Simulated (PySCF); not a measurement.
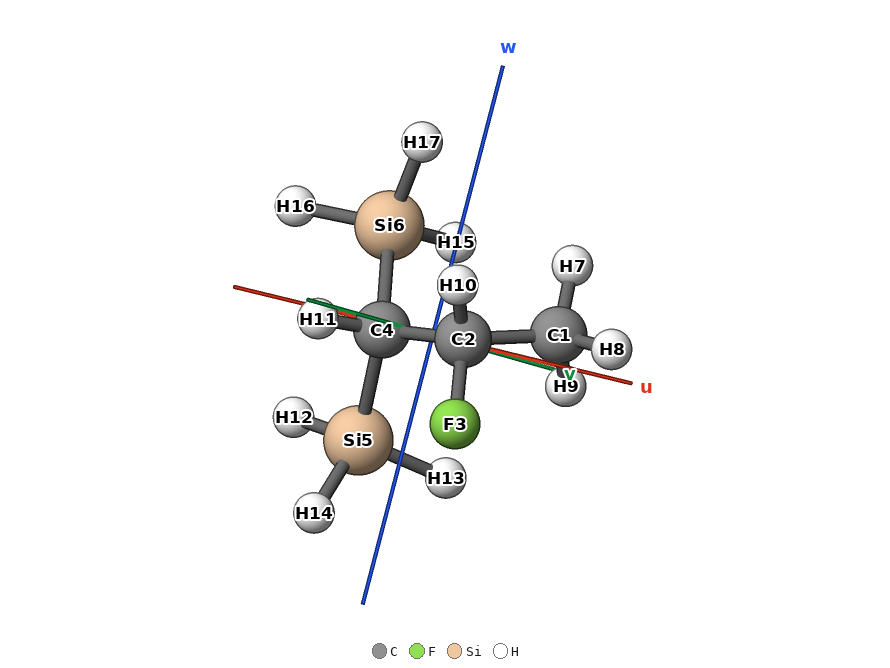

The lines u, v and w are the principal axes of the static dipole polarisability. Computed geometry: PBE0-D3(BJ)/def2-SVP optimisation. No frequency run is at hand to confirm it as a minimum. Method: LDA/def2-SVPD (PySCF 2.14.0).

### Along which axis is the molecule most polarisable, and along which least?

Most along w, least along v.

### Give the three principal values.

u 102.5, v 87.3, w 108.0 bohr³; mean 99.3, anisotropy 18.6 bohr³.

The TDDFT LDA/def2-SVPD run behind this (17 atoms in its input) needed 2.4 min of wall time on one thread (processor not recorded).
